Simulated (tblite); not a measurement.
**Geometry relaxation, with input and output: C7H13NSi2 (part 1 of 2)**

System: C7H13NSi2.
Method: GFN2-xTB geometry optimisation, gas phase (tblite 0.8.0).

It belongs to a series of runs on one base structure; here: H on Si replaced by Ph.

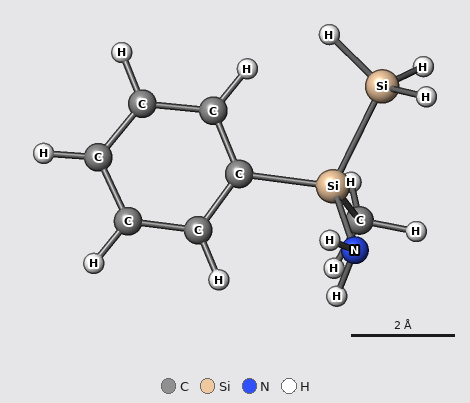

Fig. 1: The structure as given in the input (ball-and-stick view, seen at a tilt). Bond lengths as drawn: C–C 1.36 to 1.40 Å, C–H 1.07 to 1.13 Å, C–Si 1.85 to 1.88 Å, H–N 1.03 to 1.04 Å, H–Si 1.46 to 1.48 Å, N–Si 1.78 Å and Si–Si 2.23 Å.

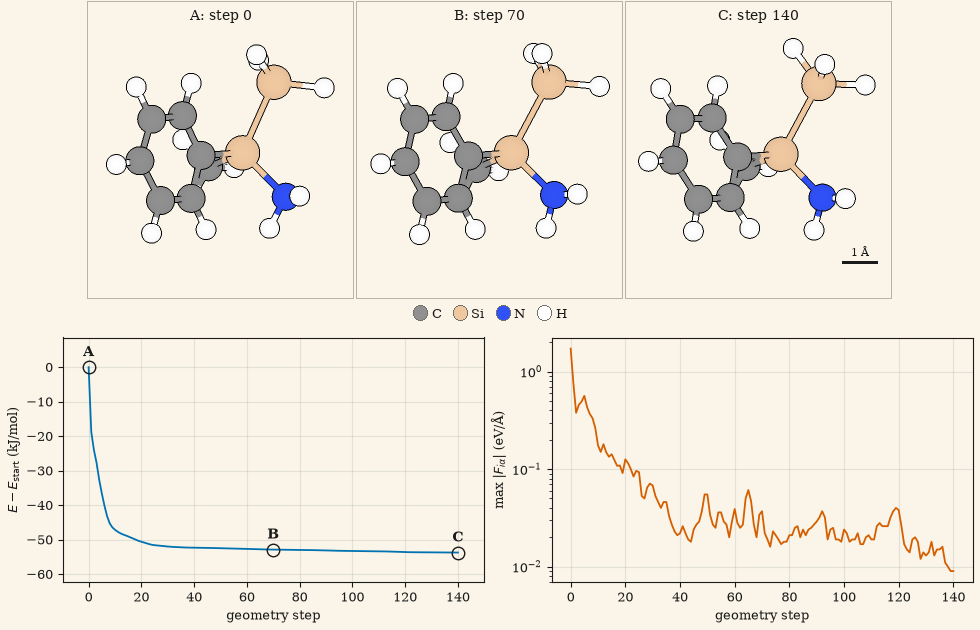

Fig. 2: Frames of the relaxation (ball-and-stick view, seen at a tilt) above the curves, on which the letters mark them (steps are counted from 0).

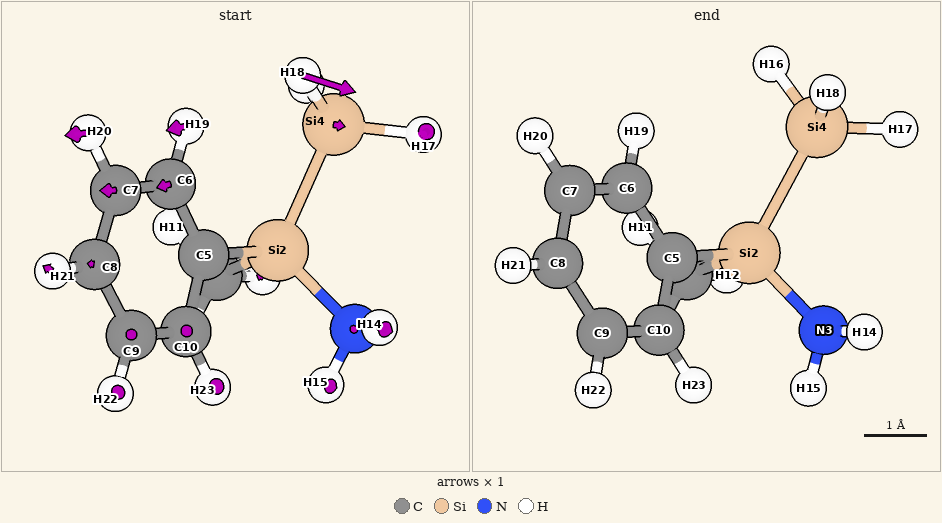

Fig. 3: Before (left) and after (right) the relaxation, at one scale (ball-and-stick view, seen at a tilt). The pink arrows give the displacements, at true length. Over 140 geometry steps the energy falls by 53.7 kJ/mol. Largest force component: 1.7 eV/Å at the start, 0.009 eV/Å at the end. The atom that moves furthest after the best rigid fit is H18 (0.96 Å). By element the largest moves are H 0.96 Å, C 0.30 Å, Si 0.21 Å, N 0.12 Å. Among the contacts that change: Si2–Si4 2.228 → 2.313 Å, Si2–C5 1.850 → 1.908 Å, Si2–N3 1.782 → 1.733 Å, C1–H12 1.134 → 1.085 Å. Among the angles that change: Si2–N3–H15 107.5° → 119.8°, Si2–N3–H14 109.6° → 119.6°, H17–Si4–H18 113.6° → 106.0°. (Atoms are counted from 1 in the order of the input.)

These pictures come from the run below.

### Input
```
{"job": {"kind": "relax", "xc": "GFN2-xTB", "basis": "xTB"}, "charge": 0, "multiplicity": 1}
C     -1.935200    -1.065000     1.321200
Si    -1.297300    -0.223600    -0.235400
N     -1.657900    -1.326400    -1.588200
Si    -2.207100     1.785600    -0.549400
C      0.528600    -0.025000    -0.011200
C      1.029100     1.168000     0.397900
C      2.413400     1.276900     0.537600
C      3.276100     0.241800     0.281800
C      2.699800    -0.961500    -0.147200
C      1.332700    -1.107300    -0.296600
H     -1.815000    -0.412800     2.194500
H     -3.041800    -1.254600     1.164900
H     -1.467100    -2.034700     1.529300
H     -1.109300    -1.044000    -2.423300
H     -1.336500    -2.265100    -1.317200
H     -3.086600     2.054100     0.606000
H     -2.993900     1.726500    -1.777900
H     -1.153200     2.798400    -0.578500
H      0.362200     1.975800     0.610600
H      2.810600     2.241400     0.886000
H      4.341400     0.297800     0.382700
H      3.370900    -1.775100    -0.355500
H      0.931300    -2.044500    -0.622000
```

The first line tells a small driver script what to run in tblite; the rest is the geometry in Å.

Command:
```bash
OMP_NUM_THREADS=1 python <driver script> task.json out
```

### The program's output
```
step      E/eV     max force
  0    -760.54805    1.747
  1    -760.74249    0.827
  2    -760.79675    0.472
  3    -760.83517    0.546
  4    -760.88601    0.649
  5    -760.92730    0.606
  6    -760.96438    0.481
  7    -760.99568    0.414
  8    -761.01740    0.399
  9    -761.02938    0.318
 10    -761.03668    0.212
 11    -761.04243    0.173
 12    -761.04699    0.204
 13    -761.05058    0.200
 14    -761.05362    0.153
 15    -761.05662    0.151
 16    -761.06008    0.128
 17    -761.06387    0.131
 18    -761.06734    0.123
 19    -761.07014    0.134
 20    -761.07245    0.127
 21    -761.07478    0.138
 22    -761.07734    0.115
 23    -761.07977    0.094
 24    -761.08166    0.099
 25    -761.08293    0.103
 26    -761.08378    0.075
 27    -761.08450    0.060
 28    -761.08526    0.072
 29    -761.08606    0.091
 30    -761.08686    0.095
 31    -761.08755    0.062
 32    -761.08809    0.048
 33    -761.08852    0.046
 34    -761.08889    0.060
 35    -761.08928    0.055
 36    -761.08967    0.046
 37    -761.08998    0.035
 38    -761.09018    0.030
 39    -761.09032    0.025
 40    -761.09045    0.026
 41    -761.09058    0.029
 42    -761.09069    0.025
 43    -761.09078    0.022
 44    -761.09087    0.020
 45    -761.09100    0.027
 46    -761.09117    0.032
 47    -761.09138    0.035
 48    -761.09161    0.042
 49    -761.09188    0.055
 50    -761.09218    0.057
 51    -761.09247    0.039
 52    -761.09269    0.035
 53    -761.09288    0.031
 54    -761.09307    0.047
 55    -761.09329    0.051
 56    -761.09345    0.033
 57    -761.09356    0.028
 58    -761.09366    0.024
 59    -761.09381    0.041
 60    -761.09404    0.050
 61    -761.09429    0.035
 62    -761.09450    0.031
 63    -761.09466    0.031
 64    -761.09486    0.056
 65    -761.09516    0.068
 66    -761.09549    0.052
 67    -761.09574    0.031
 68    -761.09591    0.026
 69    -761.09605    0.036
 70    -761.09623    0.038
 71    -761.09640    0.022
 72    -761.09652    0.020
 73    -761.09660    0.020
 74    -761.09668    0.026
 75    -761.09677    0.021
 76    -761.09687    0.023
 77    -761.09695    0.022
 78    -761.09702    0.020
 79    -761.09709    0.019
 80    -761.09716    0.021
 81    -761.09726    0.024
 82    -761.09736    0.030
 83    -761.09749    0.029
 84    -761.09762    0.022
 85    -761.09776    0.026
 86    -761.09789    0.025
 87    -761.09804    0.030
 88    -761.09819    0.029
 89    -761.09838    0.031
 90    -761.09861    0.034
 91    -761.09889    0.038
 92    -761.09919    0.043
 93    -761.09946    0.035
 94    -761.09964    0.026
 95    -761.09976    0.026
 96    -761.09986    0.026
 97    -761.09998    0.025
 98    -761.10013    0.022
 99    -761.10021    0.027
100    -761.10036    0.028
101    -761.10047    0.025
102    -761.10056    0.018
103    -761.10064    0.022
104    -761.10072    0.025
105    -761.10082    0.028
106    -761.10092    0.023
107    -761.10102    0.020
108    -761.10112    0.022
109    -761.10123    0.022
110    -761.10133    0.022
111    -761.10144    0.028
112    -761.10157    0.032
113    -761.10176    0.031
114    -761.10203    0.030
115    -761.10230    0.037
116    -761.10254    0.033
117    -761.10278    0.035
118    -761.10304    0.038
119    -761.10331    0.055
120    -761.10362    0.061
121    -761.10387    0.042
122    -761.10401    0.017
123    -761.10407    0.016
124    -761.10415    0.019
125    -761.10422    0.023
126    -761.10430    0.022
127    -761.10436    0.019
128    -761.10441    0.014
129    -761.10447    0.015
130    -761.10453    0.016
131    -761.10459    0.017
132    -761.10465    0.019
133    -761.10471    0.015
134    -761.10478    0.017
135    -761.10485    0.016
136    -761.10492    0.022
137    -761.10497    0.013
138    -761.10501    0.013
139    -761.10504    0.011
140    -761.10506    0.010
```

### Trajectory as extended XYZ (Å, eV, eV/Å), 10 of the 141 frames kept, from step=0 to step=140
```
23
Properties=species:S:1:pos:R:3:forces:R:3 step=0 energy=-760.54805
C    -1.9352   -1.0650    1.3212   -1.3410  -0.5180   0.2710
Si   -1.2973   -0.2236   -0.2354   -0.6080  -1.2390  -0.6310
N    -1.6579   -1.3264   -1.5882    1.1920   0.2330   0.2180
Si   -2.2071    1.7856   -0.5494   -0.7540   0.5730   0.0000
C     0.5286   -0.0250   -0.0112   -0.9010  -0.8690  -0.3730
C     1.0291    1.1680    0.3979    1.7200   0.1420   0.2680
C     2.4134    1.2769    0.5376    0.0220   1.5910   0.5960
C     3.2761    0.2418    0.2818   -1.0130  -0.9000  -0.4070
C     2.6998   -0.9615   -0.1472    0.4600   0.0790   0.0670
C     1.3327   -1.1073   -0.2966    1.4360   0.3160   0.2240
H    -1.8150   -0.4128    2.1945   -0.1000  -0.3420  -0.2530
H    -3.0418   -1.2546    1.1649    1.2150   0.1630   0.4130
H    -1.4671   -2.0347    1.5293   -0.1370   0.3650  -0.0030
H    -1.1093   -1.0440   -2.4233   -0.6700  -0.4420   0.6220
H    -1.3365   -2.2651   -1.3172   -0.3640   0.4030  -0.4790
H    -3.0866    2.0541    0.6060    0.0620   0.1910  -0.2440
H    -2.9939    1.7265   -1.7779   -0.0510   0.3610  -0.0090
H    -1.1532    2.7984   -0.5785   -0.2690   0.2880  -0.2120
H     0.3622    1.9758    0.6106    0.1200   0.2970   0.1830
H     2.8106    2.2414    0.8860   -0.0550  -0.3910  -0.1640
H     4.3414    0.2978    0.3827    0.1540   0.2290   0.0840
H     3.3709   -1.7751   -0.3555    0.0470  -0.3220  -0.0930
H     0.9313   -2.0445   -0.6220   -0.1630  -0.2100  -0.0780
23
Properties=species:S:1:pos:R:3:forces:R:3 step=16 energy=-761.06008
C    -1.9995   -1.1192    1.3419    0.0240   0.0120  -0.0410
Si   -1.3220   -0.2653   -0.2326    0.0040  -0.1010   0.0370
N    -1.6107   -1.3532   -1.5634    0.0030   0.0510   0.0570
Si   -2.2998    1.7997   -0.5948   -0.0700   0.0240   0.0050
C     0.5554   -0.0568    0.0221    0.1240   0.0310   0.0070
C     1.1182    1.1411    0.4472    0.0420   0.0620   0.0360
C     2.4871    1.2941    0.5750    0.0790  -0.0520   0.0040
C     3.3321    0.2347    0.2859    0.0460   0.0010   0.0150
C     2.7960   -0.9693   -0.1340    0.0100  -0.0020  -0.0070
C     1.4267   -1.1008   -0.2662    0.0250  -0.0810  -0.0330
H    -1.8521   -0.4706    2.2042   -0.0280  -0.0780  -0.0580
H    -3.0646   -1.3226    1.2581    0.0750   0.0200  -0.0130
H    -1.4969   -2.0622    1.5521   -0.0290   0.0800  -0.0330
H    -1.2392   -1.0933   -2.4652   -0.0690  -0.0100   0.0360
H    -1.4630   -2.3427   -1.4236   -0.0580   0.0840   0.0180
H    -3.1706    2.1842    0.5216   -0.0240  -0.0290   0.0140
H    -3.1137    1.9233   -1.8023   -0.0500  -0.0570  -0.0600
H    -1.3381    2.9009   -0.6992    0.0590   0.0190  -0.0330
H     0.4698    1.9733    0.6779   -0.0140   0.0480   0.0330
H     2.9042    2.2386    0.8955   -0.0360   0.0000   0.0160
H     4.4044    0.3355    0.3841   -0.0400   0.0710   0.0110
H     3.4474   -1.8017   -0.3646   -0.0240   0.0160   0.0080
H     1.0243   -2.0408   -0.6097   -0.0500  -0.1080  -0.0200
23
Properties=species:S:1:pos:R:3:forces:R:3 step=31 energy=-761.08755
C    -1.9852   -1.1159    1.3210    0.0110  -0.0130   0.0090
Si   -1.2877   -0.2323   -0.2160   -0.0090   0.0310  -0.0530
N    -1.6736   -1.3015   -1.5281    0.0050  -0.0020   0.0130
Si   -2.3317    1.7917   -0.6216   -0.0120   0.0490  -0.0090
C     0.5979   -0.0523    0.0331    0.0130  -0.0060   0.0030
C     1.1591    1.1414    0.4764    0.0130  -0.0060  -0.0030
C     2.5288    1.2877    0.6040    0.0080  -0.0030   0.0100
C     3.3723    0.2336    0.2934   -0.0020   0.0070   0.0220
C     2.8348   -0.9702   -0.1301   -0.0040   0.0200   0.0050
C     1.4638   -1.1032   -0.2577    0.0020  -0.0090  -0.0170
H    -1.8707   -0.5104    2.2142    0.0080   0.0160   0.0060
H    -3.0434   -1.3222    1.1946    0.0090  -0.0210   0.0090
H    -1.4768   -2.0584    1.4992   -0.0170  -0.0420   0.0310
H    -1.3730   -1.0709   -2.4617   -0.0110  -0.0070   0.0230
H    -1.5976   -2.2960   -1.3825   -0.0060   0.0030  -0.0300
H    -3.2110    2.1756    0.4921    0.0340  -0.0010  -0.0390
H    -3.1657    1.8350   -1.8281    0.0170  -0.0370   0.0330
H    -1.3807    2.8993   -0.7862   -0.0200   0.0030   0.0000
H     0.5076    1.9693    0.7230    0.0260   0.0040  -0.0050
H     2.9431    2.2268    0.9441   -0.0050  -0.0070  -0.0020
H     4.4431    0.3503    0.3846   -0.0150  -0.0080   0.0040
H     3.4846   -1.8034   -0.3635   -0.0200   0.0340   0.0030
H     1.0572   -2.0470   -0.5942   -0.0240  -0.0030  -0.0150
```

Timing: the GFN2-xTB geometry optimisation behind this (23 atoms in its input) took 2.5 s on one thread of Arm Neoverse N1, with a peak memory of 0.18 GiB. The host was shared, so the time is rough.
